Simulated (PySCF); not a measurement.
## BCl₃ (charge +1): geometry relaxation

System: BCl₃, charge +1, multiplicity 2, SMILES ClB(Cl)[Cl+].
Method: PBE0-D3(BJ)/ma-def2-SVP geometry optimisation, gas phase (PySCF 2.14.0).

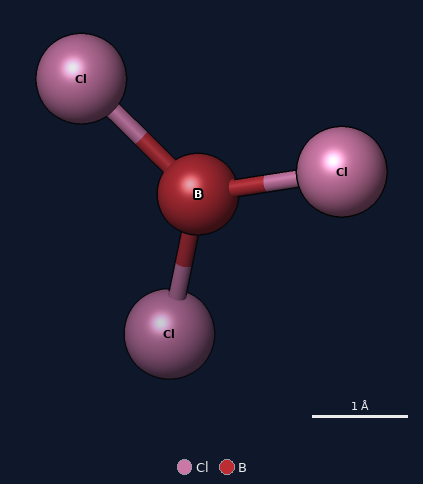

Fig. 1: The starting structure (ball-and-stick view, seen at a tilt).

The input:
```
{"job": {"xc": "PBE0", "basis": "ma-def2-SVP", "d3": "d3bj", "grid": 1, "kind": "geom"}, "charge": 1, "multiplicity": 2}
Cl    -0.843154    -1.502823    -0.020608
B      0.004375     0.001877    -0.021567
Cl    -0.854550     1.502189     0.004760
Cl     1.735230     0.016786    -0.053998
```

The first line tells a small driver script what to run in PySCF; the rest is the geometry in Å.

Machine: 1 CPU thread, shared host.

Launched with:
```bash
OMP_NUM_THREADS=1 python <driver script> task.json out
```

The program's output:
```
step   0  E = -1404.23283692  max force = 0.002500
step   1  E = -1404.23289011  max force = 0.000681
step   2  E = -1404.23289286  max force = 0.000287
optimisation converged
```

Trajectory as extended XYZ (Å, eV, eV/Å), 3 frames, from step=0 to step=2:
```
4
Properties=species:S:1:pos:R:3:forces:R:3 step=0 energy=-38211.12179
Cl   -0.8431   -1.5028   -0.0206    0.0592   0.1155   0.0028
B     0.0044    0.0019   -0.0216    0.0102   0.0091  -0.0105
Cl   -0.8546    1.5022    0.0048    0.0591  -0.1209   0.0036
Cl    1.7352    0.0168   -0.0540   -0.1285  -0.0038   0.0041
4
Properties=species:S:1:pos:R:3:forces:R:3 step=1 energy=-38211.12323
Cl    0.5765   -1.6218   -0.0594    0.0107  -0.0171   0.0002
B     0.0117    0.0066   -0.0235   -0.0095  -0.0134   0.0008
Cl   -1.6811    0.3222    0.0507   -0.0350   0.0068   0.0013
Cl    1.1349    1.3112   -0.0589    0.0338   0.0237  -0.0023
4
Properties=species:S:1:pos:R:3:forces:R:3 step=2 energy=-38211.12331
Cl    0.5762   -1.6226   -0.0592    0.0019   0.0018   0.0014
B     0.0111    0.0065   -0.0232   -0.0147  -0.0033  -0.0010
Cl   -1.6825    0.3242    0.0507    0.0024   0.0006   0.0004
Cl    1.1372    1.3101   -0.0595    0.0105   0.0010  -0.0008
```

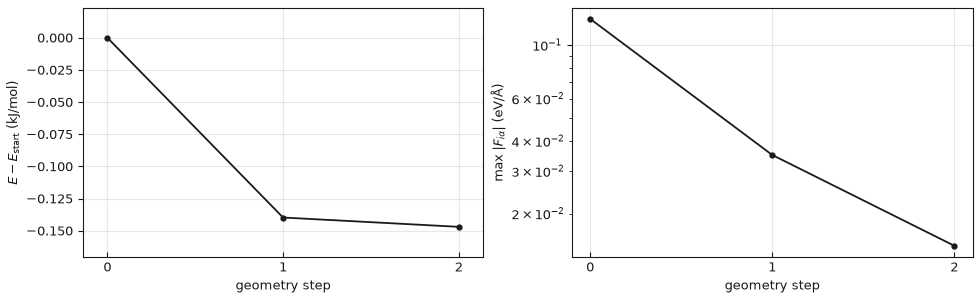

Fig. 2: Progress of the relaxation, step by step (steps are counted from 0). After 2 geometry steps the energy has fallen by 0.15 kJ/mol. Largest force component: 0.13 eV/Å at the start, 0.015 eV/Å at the end. The atom that moves furthest after the best rigid fit is Cl3 (0.012 Å). Largest moves by element: Cl 0.012 Å, B 0.009 Å. Distances before and after: B2–Cl3 1.729 → 1.725 Å. (Atoms are counted from 1 in the order of the input.)

Results in brief:

| quantity | value |
| --- | --- |
| outcome | converged |
| total energy | −1404.232893 hartree |
| ⟨S²⟩ | 0.754 |
| point group | D3h |
| wall time | 8.3 s |
| peak memory | 0.36 GiB |

Hardware: one thread of Arm Neoverse V2. The machine was shared with other jobs.
